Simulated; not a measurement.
# Y2CF2 (MXene monolayer): the gap up the ladder of methods

Wanted: a ladder of band gaps for Y2CF2 (MXene monolayer), cheapest first.

Calculated with an electronic-structure code; density functionals, hybrids and G0W0, plane waves, PAW.

### Step 1. The starting structure

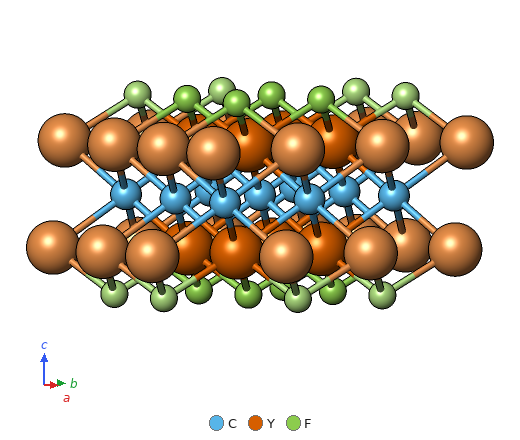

Start, viewed from the side, with the c axis up; carbon blue, yttrium orange, fluorine green. 2×2×1 cells are drawn. Some periodic images of atoms are drawn too.

The cell holds 5 atoms: 1 C, 2 Y and 2 F. Cell: a = 3.555 Å, b = 3.555 Å, c = 33.400 Å, α = 90.0°, β = 90.0°, γ = 120.0°. It derives from C1F2Y2. Vacuum lies along c.

The structure was relaxed with PBE-D3(BJ). The runs that relaxed it are not among those shown. The default PAW set here is soft_2. Its files were made with PBE. The Coulomb interaction is cut off across the vacuum.

### Step 2. PBE on the 6×6×1 mesh

The cheap functional maps the bands first; the places of the edges decide which points the dearer methods must see.

This step: DFT, PBE, plane waves, PAW.

File input.yaml:

```yaml
crystal:
  lattice:
    - [3.5545917742, 0.0, 0.0]
    - [-1.7772958871, 3.0783667766, 0.0]
    - [0.0, 0.0, 33.4]
  atoms:
    - { symbol: C, position: [0.0, 0.0, 0.5] }
    - { symbol: "Y", position: [0.3333333333, 0.6666666667, 0.5410538645] }
    - { symbol: "Y", position: [0.6666666667, 0.3333333333, 0.4589461355] }
    - { symbol: F, position: [0.6666666667, 0.3333333333, 0.5762566794] }
    - { symbol: F, position: [0.3333333333, 0.6666666667, 0.4237433206] }
  periodic: [true, true, false]
kpoints:
  mp_grid: { grid: [6, 6, 1] }
  band_path:
    path:
      - [0, 0, 0]
      - [0.5, 0, 0]
      - [0.3333333333333, 0.3333333333333, 0]
      - [0, 0, 0]
    npoints: 10
hamiltonian:
  xc: pbe
scf:
  occupations: { method: fermi_dirac, width: 0.02 }
  n_extra_bands: 5
output:
  eigenvalues: true
  forces: true
  stress: true
  write_density: true
  write_potential: true
  elf: true
  volumetric_format: npy
```

Command:

```console
dft run input.yaml --threads 4 --pin off --max-ram 17510MiB --backend cpu --events-out ev --progress --plain --runs-dir out
```

Numbers of over 12 decimals in the logs are rounded to 6 here.

The log of the run:

```text
scf.n_extra_bands = 5 over 20 filled bands (N_el = 40.0): the run solves 25 bands
Engine: dft, aarch64-unknown-linux-gnu
Pseudopotentials: kind: paw
Pseudopotential: C, paw, valence charge 4, recommended cutoff 420 eV (normal), C.paw
Pseudopotential: Y, paw, valence charge 11, recommended cutoff 420 eV (normal), Y.paw
Pseudopotential: F, paw, valence charge 7, recommended cutoff 420 eV (normal), F.paw
Functional definition: PBE
  parameter kappa = 0.804
  parameter beta = 0.066725
  exchange = pbe_x(kappa = kappa, mu = beta*pi^2/3)
  correlation = pbe_c(beta = beta)
Crystal: 5 atoms, lattice volume = 365.474 Å³
Basis set: ecut = 420 eV, 7053 PW (Γ), exchange–correlation on 48×48×450 points (8 copies of the dense FFT grid, shifted against one another)
Bands: 25, of which v1, the nominal top of the filled ones, is band 20 counted from 1 (19 counted from 0)
Symmetry: 12 space group operations
Space group: P-3m1 (ITA 164), of the structure as read, at distance tolerance 7.1e-5 Å
k-points: 7 of 36
Non-local potential: C, projectors of the file, l = 0: 2, l = 1: 2, l = 2: 1
Non-local potential: Y, projectors of the file, l = 0: 3, l = 1: 2, l = 2: 2, l = 3: 1
Non-local potential: F, projectors of the file, l = 0: 2, l = 1: 2, l = 2: 1
PAW form: soft (Blöchl's): semilocal exchange-correlation on the pseudo side does not see the compensation charge
PAW one-centre angular grid: C, 110 points (default); XC on 64 Gauss nodes
PAW one-centre angular grid: Y, 590 points (default); XC on 64 Gauss nodes
PAW one-centre angular grid: F, 110 points (default); XC on 64 Gauss nodes
Initial density: superposition of atomic densities (neutral atoms: chi_scale 0, normalization atom), corrected by the library's trained network
Initial wavefunctions: pseudopotential atomic-orbital guess
Functional: x = pbe(κ = 0.804, μ = 0.219515), c = pbe(β = 0.066725)
SCF iter   1: F=—  HF=-9571.437868 eV  |F-HF|=—  |Δ(HF+E_count)|=         —  Δρ=2.20e-3  dr2=1.70e-2  ethr=1.77e-3  ⟨swp⟩=10.3  Hψ=1192  notcnv=0
preconditioner: auto → Resta (q_TF=auto, 1.887 Å⁻¹)  ε∞=1.6  [insulator: Δε(μ)=1.071 eV  Ē_g=14.664 eV  σ=0.020 eV  W_gap=1.00  n_scr=20 (ndim 8)  ℏωp=11.0 eV  f_vac=0.768  D(μ)=0.00/eV (n_scr^D=0)  ε∞_Penn≈1.6  vacuum switching on, ρ_ref=1.6e-2 e/Å³]
SCF iter   2: F=—  HF=-9571.434383 eV  |F-HF|=—  |Δ(HF+E_count)|=   3.48e-3  Δρ=1.11e-3  dr2=5.01e-3  ethr=4.24e-5  ⟨swp⟩=4.7  Hψ=448  notcnv=0  defer=6
SCF iter   3: F=—  HF=-9571.434005 eV  |F-HF|=—  |Δ(HF+E_count)|=   3.77e-4  Δρ=7.07e-4  dr2=2.30e-3  ethr=1.25e-5  ⟨swp⟩=2.1  Hψ=267  notcnv=0  defer=6
SCF iter   4: F=—  HF=-9571.433624 eV  |F-HF|=—  |Δ(HF+E_count)|=   3.81e-4  Δρ=1.26e-4  dr2=4.27e-5  ethr=5.76e-6  ⟨swp⟩=3.0  Hψ=337  notcnv=0  defer=6
SCF iter   5: F=—  HF=-9571.433515 eV  |F-HF|=—  |Δ(HF+E_count)|=   1.09e-4  Δρ=6.85e-5  dr2=1.23e-5  ethr=1.07e-7  ⟨swp⟩=2.9  Hψ=365  notcnv=0  defer=6
SCF iter   6: F=—  HF=-9571.433518 eV  |F-HF|=—  |Δ(HF+E_count)|=   2.92e-6  Δρ=2.39e-5  dr2=1.14e-6  ethr=3.07e-8  ⟨swp⟩=3.6  Hψ=387  notcnv=0  defer=6
SCF iter   7: F=—  HF=-9571.433520 eV  |F-HF|=—  |Δ(HF+E_count)|=   1.75e-6  Δρ=5.25e-6  dr2=1.06e-7  ethr=2.86e-9  ⟨swp⟩=3.0  Hψ=354  notcnv=0  defer=6
SCF iter   8: F=-9571.433520 eV  HF=-9571.433520 eV  |F-HF|=2.36e-8  |Δ(HF+E_count)|=   6.82e-8  Δρ=3.53e-6  dr2=3.74e-8  ethr=2.50e-10  ⟨swp⟩=22.0  Hψ=1871  notcnv=0
SCF 1 converged in 8 iterations: F = -9571.433520 eV  dr2 = 3.74e-8
[...]
NSCF: frozen V_eff on 31 k-points
WARN: The output density's exchange-correlation potential varies sharply where the density is thin. Do not read a vacuum level from v_tot or v_xc, or from such a field of the output density. On a cell that repeats whose density bears no net charge and no dipole along the vacuum's axis use v_es (v_loc + v_h of the components); under efield.dipole_correction with no amplitude use v_es + v_field, which holds any externa [...]
SCF converged after 8 iterations
Free energy (F): -9571.433520 eV
Harris-Foulkes:  -9571.433520 eV  (|F-HF|=2.36e-8)
Internal energy: -9571.433520 eV  (E = F + TS)
E sigma→0 (E₀):  -9571.433520 eV
Fermi energy:    -3.726457 eV
--- Per-component energies (eV) ---
  E_band       = -781.455573
  E_kinetic    = 1114.407348
  E_local      = -84269.656698  (includes V_loc(G=0)·N_el)
  E_nonlocal   = 272.406781
  E_hartree    = 41506.154999
  E_xc         = -557.741527
  E_vxc        = -666.693042  (∫ρ·V_xc dr)
  E_paw        = -6150.191831  (= ΣΔE_a)
  E_vpaw       = -244.234588  (= ΣTr[D̂ρ^β])
  E_aug_tail   = 0.004140  (compensation charges beyond the density's cutoff)
  E_ewald      = 38513.183269
  E_smearing   = -0.000000  (= −TS)
  E_closure    = -0.000000  (closes the sum)
  Σ components = -9571.433520   (vs F -9571.433520, Δ=0.00e0)
--- Forces (eV/Å), atoms counted from 1 ---
  atom   1  C      0.00000000    -0.00000000     0.00000000
  atom   2  Y      0.00000000    -0.00000000     0.03271082
  atom   3  Y      0.00000000     0.00000000    -0.03271082
  atom   4  F     -0.00000000    -0.00000000     0.02861566
  atom   5  F     -0.00000000     0.00000000    -0.02861566
  max |Σ_I F_I| component: 9.25e-18 eV/Å
--- 2D stress c σ (N/m, compression-positive) ---
        1.191875       0.000000       0.000000
       -0.000000       1.191875       0.000000
        0.000000       0.000000       0.000000
  P = ½ c Tr σ = 1.1919 N/m
--- Band table (eV; the first three rows and the last of 7) ---
  k-point 0: bands = [... 16 lower, -9.8753, -5.7819, -4.2782, -4.2782, -1.4489 (-1.4489°), -1.2826, -1.1060, -1.1060, ... 1 higher]
  k-point 1: bands = [... 16 lower, -9.7822, -5.4891, -4.9437, -4.3607, -1.8944, -1.1502 (-1.1502°), -0.8653, -0.6843, ... 1 higher]
  k-point 2: bands = [... 16 lower, -9.8803, -5.6837, -5.0486, -4.4366, -2.8112, -0.4437, 0.1353 (0.1354°), 0.2582, ... 1 higher]
  k-point 6: bands = [... 16 lower, -9.8062, -5.5146, -5.5146, -4.9005, -1.2727, -0.2888, -0.2888, 0.3844, ... 1 higher]
  ° read free of the cell's end (the report's vacuum.weakly_bound_levels)
```

Run time: 3.4 s. Hardware: 4 threads of Arm Neoverse V1, shared host; peak memory 0.65 GiB.

Reading the cycles: dr2 is the Hartree energy of the density residual (eV), the measure of convergence; HF is the Harris–Foulkes estimate of the energy, which meets the free energy F at convergence.

Numbers from this step:

| Item | Value |
| --- | --- |
| filled bands | 20 |
| gap | 1.111 eV |
| valence top at | Γ |
| conduction bottom at | M |
| least direct gap | 1.277 eV |
| cell height | 33.4 Å |
| thickness between outer atoms | 5.094 Å |
| ionisation potential (top face) | 4.278 eV |
| electron affinity (top face) | 3.168 eV |

The gap is indirect, with the least direct gap 0.17 eV higher.

### Step 3. PBE+SOC on the 6×6×1 mesh

The many-body steps leave out spin-orbit coupling, so its effect is taken from a two-component run, with twice the bands.

This step: DFT, PBE with spin-orbit coupling, plane waves, PAW.

input.yaml, the sections that differ from step 2:

```yaml
kpoints:
  mp_grid: { grid: [6, 6, 1] }
  band_path:
    path: [[0.0, 0.0, 0.0], [0.5, 0.0, 0.0], [0.3333333333, 0.3333333333, 0.0]]
    npoints: 1
scf:
  occupations: { method: fermi_dirac, width: 0.02 }
  n_extra_bands: 10
magnetization:
  noncollinear: true
  spin_orbit: true
output:
  eigenvalues: true
  forces: true
  stress: true
# crystal, hamiltonian: as in step 2
```

The log of the run:

```text
[...]
non-collinear run that drives no moment, with spin-orbit: no starting moment large enough to seed its density (crystal.atoms[].spin), no starting occupations that ask for one, no magnetisation constraint and no magnetic field, so the semilocal B_xc is pinned to zero
Crystal: 5 atoms, lattice volume = 365.474 Å³
Basis set: ecut = 420 eV, 7053 PW (Γ), exchange–correlation on 48×48×450 points (8 copies of the dense FFT grid, shifted against one another)
Bands: 50, of which v1, the nominal top of the filled ones, is band 40 counted from 1 (39 counted from 0)
Symmetry: 12 space group operations + 12 with time reversal
[...]
k-points: 7 of 36
Projection manifold: j_resolved (fully-relativistic pseudo-atomic orbitals)
[...]
atom   3  Y      0.00000000     0.00000000    -0.03152139
  atom   4  F      0.00000000    -0.00000000     0.02884826
  atom   5  F     -0.00000000     0.00000000    -0.02884826
  max |Σ_I F_I| component: 6.94e-18 eV/Å
--- 2D stress c σ (N/m, compression-positive) ---
        1.189348       0.000000       0.000000
       -0.000000       1.189348       0.000000
        0.000000       0.000000       0.000000
  P = ½ c Tr σ = 1.1893 N/m
--- Band table (eV; the first three rows and the last of 7) ---
  k-point 0: bands = [... 36 lower, -4.2804, -4.2804, -4.2738, -4.2738, -1.4489 (-1.4489°), -1.4489 (-1.4489°), -1.2825, -1.2825, ... 6 higher]
  k-point 1: bands = [... 36 lower, -4.9426, -4.9426, -4.3595, -4.3595, -1.8932, -1.8932, -1.1509 (-1.1509°), -1.1509 (-1.1509°), ... 6 higher]
  k-point 2: bands = [... 36 lower, -5.0477, -5.0477, -4.4344, -4.4344, -2.8099, -2.8099, -0.4443, -0.4443, ... 6 higher]
  k-point 6: bands = [... 36 lower, -5.4949, -5.4949, -4.8983, -4.8983, -1.2717, -1.2717, -0.2990, -0.2990, ... 6 higher]
  ° read free of the cell's end (the report's vacuum.weakly_bound_levels)
[key lines of the parts left out:]
SCF converged after 9 iterations
Magnetization: |M| = 0.0000 μB,  M = (+0.0000, +0.0000, +0.0000) μB
Free energy (F): -9572.887907 eV
Fermi energy:    -3.725096 eV
```

Elapsed: 13 s, on 4 threads; peak memory 1.4 GiB.

Numbers from this step:

| Quantity | Value |
| --- | --- |
| gap | 1.108 eV |
| valence top at | Γ |
| conduction bottom at | M |
| least direct gap | 1.275 eV |
| cell height | 33.4 Å |
| thickness between outer atoms | 5.094 Å |
| ionisation potential (top face) | 4.274 eV |
| electron affinity (top face) | 3.166 eV |

The gap is that of PBE.

### Step 4. HSE06 on the 6×6×1 mesh

HSE06 mixes in a quarter of exact exchange at short range. Exchange couples all pairs of k points, which makes a full band path dear, so levels are read on the mesh and at chosen points.

This step: DFT, HSE06, plane waves, PAW.

input.yaml: that of step 3 with these lines changed.

```diff
@@ -18,12 +18,7 @@
 hamiltonian:
-  xc: pbe
+  xc: hse06
 scf:
-  occupations: { method: fermi_dirac, width: 0.02 }
-  n_extra_bands: 10
-magnetization:
-  noncollinear: true
-  spin_orbit: true
+  occupations: { method: fixed }
+  n_extra_bands: 5
 output:
   eigenvalues: true
-  forces: true
-  stress: true
```

The log of the run:

```text
[...]
davidson cushion auto → on  (no smearing: the cushion is to keep the highest requested band from converging to the state above it; pin scf.eigensolver.cushion to override)
Crystal: 5 atoms, lattice volume = 365.474 Å³
Basis set: ecut = 420 eV, 7053 PW (Γ)
Bands: 25, of which v1, the nominal top of the filled ones, is band 20 counted from 1 (19 counted from 0)
Symmetry: 12 space group operations
[...]
k-points: 7 of 36
[...]
k-point 0: bands = [... 16 lower, -11.4120, -6.3565, -4.6427, -4.6427, -1.0844, -0.9241, -0.4584, -0.4504, ... 1 higher]
  k-point 1: bands = [... 16 lower, -11.3173, -6.0480, -5.3738, -4.7330, -1.3477, -0.7287, -0.4945, -0.0972, ... 1 higher]
  k-point 2: bands = [... 16 lower, -11.4472, -6.2571, -5.5758, -4.8315, -2.3529, 0.1052, 0.6327, 0.8723, ... 1 higher]
  k-point 6: bands = [... 16 lower, -11.3773, -6.0721, -6.0721, -5.4004, -0.6669, 0.4070, 0.4070, 1.1122, ... 1 higher]
  the weakly bound empty levels are not read free of the cell's end (exact_exchange)
[key lines of the parts left out:]
Free energy (F): -9576.275552 eV
Fermi energy:    -4.642673 eV
```

Elapsed: 74 s, on 4 threads; peak memory 5.3 GiB.

Numbers from this step:

| Item | Value |
| --- | --- |
| gap | 1.896 eV |
| valence top at | Γ |
| conduction bottom at | M |
| least direct gap | 2.106 eV |
| ionisation potential (top face) | 4.643 eV |
| electron affinity (top face) | 2.746 eV |

The gap stands +0.79 eV against PBE.

### Step 5. G0W0@PBE, 6×6×1 mesh, 293 empty bands, screening to 50 eV

Now the one-shot GW correction: screening in the RPA, then the self-energy of the levels asked for.

This step: G0W0 on PBE, plane waves, PAW.

input.yaml: that of step 4 with these lines changed.

```diff
@@ -14,11 +14,12 @@
   mp_grid: { grid: [6, 6, 1] }
-  band_path:
-    path: [[0.0, 0.0, 0.0], [0.5, 0.0, 0.0], [0.3333333333, 0.3333333333, 0.0]]
-    npoints: 1
 hamiltonian:
-  xc: hse06
+  xc: pbe
 scf:
   occupations: { method: fixed }
-  n_extra_bands: 5
-output:
-  eigenvalues: true
+  convergence: { dr2_threshold: 1.0e-10 }
+gw:
+  n_empty_bands: 293
+  ecut_chi: 50.0
+  qp_bands: [v2, c2]
+  qp_kpoints: band_edges
+  screening: { model: contour_deformation }
```

The log of the run:

```text
[...]
Crystal: 5 atoms, lattice volume = 365.474 Å³
Basis set: ecut = 420 eV, 7053 PW (Γ)
Bands: 25, of which v1, the nominal top of the filled ones, is band 20 counted from 1 (19 counted from 0)
Symmetry: 12 space group operations
[...]
k-points: 7 of 36
[...]
1    22     -1.1492    -5.1762    -3.3258    -9.1057  0.7557    -0.5173    -0.5456  root
[...]
6    19     -5.5144   -16.9221     2.4701   -14.1913  0.6591    -5.7808    -5.7751  root
     6    20     -4.9003   -16.7489     2.2420   -14.2571  0.6843    -5.1546    -5.1501  root
     6    21     -1.2726    -8.5919    -4.5121   -13.9268  0.6932    -0.3667    -0.4499  root
     6    22     -0.2886    -8.7291    -4.7345   -14.4152  0.6620     0.6763     0.6629  root
[key lines of the parts left out:]
SCF converged after 11 iterations
Free energy (F): -9571.433759 eV
Fermi energy:    -4.278027 eV
```

The job ended after 73 s (4 threads; peak memory 1.9 GiB; 4.7 min of CPU time).

Numbers from this step:

| Quantity | Value |
| --- | --- |
| bands summed | 313 |
| plane waves in the screening matrix | 279 |
| G0W0 gap on the mesh | 1.961 eV |
| k of the valence top | 0, 0, 0 |
| k of the conduction bottom | 0, -0.5, 0 |
| starting gap on the mesh | 1.111 eV |
| least direct G0W0 gap on the computed points | 2.144 eV |

The gap on the mesh goes from 1.11 eV to 1.96 eV, a correction of +0.85 eV. Between the two edge states, bare exchange in place of the xc potential would open the gap by 6.43 eV, and correlation takes back 5.58 eV.

### Step 6. Gap and cost by level

Times are wall times on 4 threads of Arm Neoverse V1, shared host, good to a factor of about two. G0W0 rows are gaps on the mesh, lowered by the amount that the mesh misses the start's edges, a rough step that assumes the same correction there, and left as they are where G0W0 moved an edge. Each GW time includes its own self-consistent start, and the row with a band path holds that path's cost.

```csv
level,mesh,"empty bands, cutoff",gap (eV),least direct gap (eV),time
PBE,6×6×1,-,1.11,1.28,3.4 s
PBE+SOC,6×6×1,-,1.11,1.28,13 s
HSE06,6×6×1,-,1.90,2.11,74 s
G0W0@PBE,6×6×1,"293, 50 eV",1.96,-,73 s
```

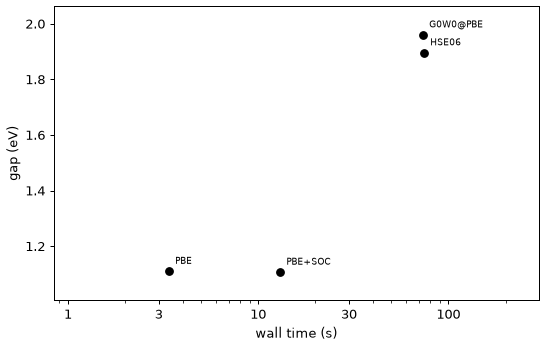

Gap against wall time for each level.

### Step 7. Outcome

- PBE: 1.11 eV
- PBE+SOC: 1.11 eV
- HSE06: 1.90 eV
- G0W0@PBE: 1.96 eV (313 bands)
- how G0W0 is read: gap on the mesh, lowered by the amount that the mesh misses the start's edges, a rough step that assumes the same correction there
- known limits: not at the basis limit; coarse mesh for a sheet; no spin-orbit coupling

The lowest rung within 0.25 eV of G0W0@PBE is HSE06 (1.90 eV). Of the functionals, HSE06 lies nearest G0W0@PBE (−0.06 eV). Spin-orbit coupling changes the PBE gap by −0.003 eV; only rows marked SOC hold it. Bands and cutoff are finite, so the gap is not at the basis limit. The miss can reach some tenths of an eV and take either sign; the mesh is an error of its own. The mesh in the plane is coarse for a sheet; gap and any exciton binding can still move on denser ones.

[Paths, hosts, dates, memory and timing lines, banners, echoed tables and standing remarks are left out of the program output.]

[Logs are printed without paths, hosts, clocks, repeated set-up lines and the standing remarks that a program may print on its own settings, such as how far it seeks lower states.]

[Runs of the session that timed out or met a known fault of the program may be left out.]

[Cells called generated may have been cut or substituted from an entry of the Crystallography Open Database or the Materials Project.]

[Hosts, paths, dates, database ids (printed as entryN), source tags and the programs' standing remarks are cut or masked in the printed files.]
